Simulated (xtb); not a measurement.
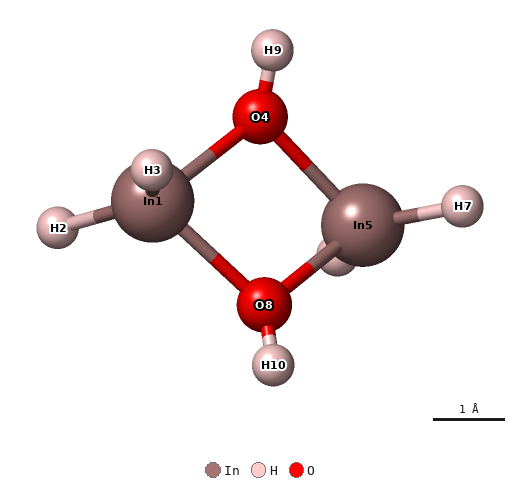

The structure (ball-and-stick view, seen at a tilt; atoms are numbered from 1 in the order of the input). Sticks mark near contacts.

Run report: In$_{2}$H$_{6}$O$_{2}$, energy and gradient calculation

In$_{2}$H$_{6}$O$_{2}$, computed with GFN-FF (xtb 6.7.1).

A bond length was changed on purpose from its optimised value.

## Input (mol.xyz)
```
10
H6In2O2
In     1.61959700     0.13454500    -0.02342700
H      2.13159000    -1.64210000     0.50654000
H      2.43927700     1.54310500    -0.42536700
O     -0.07686300     0.66866500     1.24266300
In    -1.75526300     0.15974500    -0.05428700
H     -2.23041300    -1.37968500     0.39595300
H     -2.54673300     1.57824500    -0.47612700
O     -0.05604300    -0.11317500    -1.39608700
H     -0.07904300     1.30400500     1.96226300
H     -0.04706300    -0.16800500    -2.35417700
```

## File .CHRG
```
0
```

## File .UHF
```
0
```

Machine: 1 thread of Intel Xeon (Emerald Rapids), 360 GiB of memory available, shared host.

Run as:
```bash
xtb mol.xyz --gfnff --grad | tee out.txt
```

## Log
```
* xtb version 6.7.1
   ID    Z sym.   atoms
    1   49 In     1, 5
    2    1 H      2, 3, 6, 7, 9, 10
    3    8 O      4, 8

           -------------------------------------------------
          |                Calculation Setup                |
           -------------------------------------------------

          program call               : xtb mol.xyz --gfnff --grad
          coordinate file            : mol.xyz
          omp threads                :                     1

molecular fragmentation (1/2 indicates fragments):
1111111212
# atoms in fragment 1/2:     8     2
 fragment masses (1/2) :      250.68       17.01
CMA distance (Bohr)    :   2.899
constraining FC (au)   :  0.0500
          charge from .CHRG file: 0

          ==================== Thresholds ====================
          CN  :   150.00000
          rep :   500.00000
          disp:  2500.00000
          HB1 :   250.00000
          HB2 :   450.00000

          Pauling EN used:
          Z : 1  EN :  2.20
          Z : 8  EN :  3.44
          Z :49  EN :  1.78
          electric field strengths (au): 0.000

           -------------------------------------------------
          |           Force Field Initialization            |
           -------------------------------------------------

          distances ...
          ----------------------------------------
          generating topology and atomic info file ...
          pair mat ...
          computing topology distances matrix with Floyd-Warshall algo ...
          making topology EEQ charges ...
          #fragments for EEQ constrain: 1
          ----------------------------------------
          generating topology and atomic info file ...
          pair mat ...
          computing topology distances matrix with Floyd-Warshall algo ...
          making topology EEQ charges ...
          #fragments for EEQ constrain: 1
          rings ...
          # BATM   32
          # H in HB   6

  atom   neighbors  erfCN metchar sp-hybrid imet pi  qest     coordinates
    1  In      5    3.65   0.20         5    1    0   0.159    3.060595    0.254253   -0.044271
    2  H       1    0.84   0.04         0    0    0   0.014    4.028121   -3.103119    0.957222
    3  H       1    0.97   0.01         0    0    0   0.014    4.609565    2.916046   -0.803827
    4  O       3    2.68   0.00         3    0    0  -0.351   -0.145250    1.263594    2.348293
    5  In      5    3.72   0.15         5    1    0   0.159   -3.316966    0.301874   -0.102588
    6  H       1    0.97   0.00         0    0    0   0.014   -4.214870   -2.607227    0.748243
    7  H       1    0.97   0.01         0    0    0   0.014   -4.812628    2.982451   -0.899750
    8  O       3    2.68   0.00         3    0    0  -0.351   -0.105906   -0.213870   -2.638222
    9  H       1    0.97   0.00         0    0    0   0.165   -0.149370    2.464212    3.708140
   10  H       1    0.97   0.00         0    0    0   0.165   -0.088936   -0.317483   -4.448750

          #atoms :   10
          #bonds :   11
          #angl  :   26
          #tors  :   42
          #nmol  :   1
          #optfrag :   1
           -------------------------------------------------
          |                   G F N - F F                   |
          |          A general generic force-field          |
          |                  Version 1.0.3                  |
           -------------------------------------------------
          Number of HB bonds (bound hydrogen)     24
          Number of HB bonds (unbound hydrogen)   12
          Number of XB bonds                      0

 E+G (total)                   0 d,  0 h,  0 min,  0.000 sec
 distance/D3 list               ...        0 min,  0.000 sec (  1.031%)
 non bonded repulsion           ...        0 min,  0.000 sec ( 13.712%)
 dCN                            ...        0 min,  0.000 sec (  5.295%)
 EEQ energy and q               ...        0 min,  0.000 sec (  9.509%)
 D3                             ...        0 min,  0.000 sec ( 12.511%)
 EEQ gradient                   ...        0 min,  0.000 sec (  4.632%)
 bonds                          ...        0 min,  0.000 sec (  9.808%)
 bend and torsion               ...        0 min,  0.000 sec ( 18.231%)
 bonded ATM                     ...        0 min,  0.000 sec (  5.098%)
 HB/XB (incl list setup)        ...        0 min,  0.000 sec ( 14.747%)

         :::::::::::::::::::::::::::::::::::::::::::::::::::::
         ::                     SUMMARY                     ::
         :::::::::::::::::::::::::::::::::::::::::::::::::::::
         :: total energy              -0.793083287692 Eh    ::
         :: gradient norm              0.154237879400 Eh/a0 ::
         ::.................................................::
         :: bond energy               -0.765137353823 Eh    ::
         :: angle energy               0.009047645792 Eh    ::
         :: torsion energy             0.001829106492 Eh    ::
         :: repulsion energy           0.047278776164 Eh    ::
         :: electrostat energy        -0.082393812756 Eh    ::
         :: dispersion energy         -0.003815531933 Eh    ::
         :: HB energy                  0.000000000000 Eh    ::
         :: XB energy                  0.000000000000 Eh    ::
         :: bonded atm energy          0.000107882371 Eh    ::
         :: external energy            0.000000000000 Eh    ::
         :: add. restraining           0.000000000000 Eh    ::
         :: total charge               0.000000000000 e     ::
         :::::::::::::::::::::::::::::::::::::::::::::::::::::

           -------------------------------------------------
          |                Property Printout                |
           -------------------------------------------------

molecular dipole:
                 x           y           z       tot (Debye)
 q only:        0.012       0.092      -0.052       0.270

           -------------------------------------------------
          | TOTAL ENERGY               -0.793083287692 Eh   |
          | GRADIENT NORM               0.154237879400 Eh/α |
           -------------------------------------------------
########################################################################
[WARNING] Runtime exception occurred
-1- gfnff_setup: Could not read topology file.
########################################################################

------------------------------------------------------------------------
------------------------------------------------------------------------
 total:
 *  cpu-time:     0 d,  0 h,  0 min,  0.003 sec
 * ratio c/w:     0.999 speedup
 SCF:
 *  cpu-time:     0 d,  0 h,  0 min,  0.000 sec
 * ratio c/w:     0.997 speedup
```

## Standard error
```
normal termination of xtb
```

## Summary

```json
{"quantity": "outcome", "value": "converged"}
{"quantity": "total energy", "value": "−0.793083 hartree"}
{"quantity": "dispersion energy", "value": "−0.003816 hartree"}
{"quantity": "largest force", "value": "3.987 eV/Å"}
{"quantity": "dipole moment", "value": "0.27 D"}
{"quantity": "peak memory", "value": "0.067 GiB"}
```
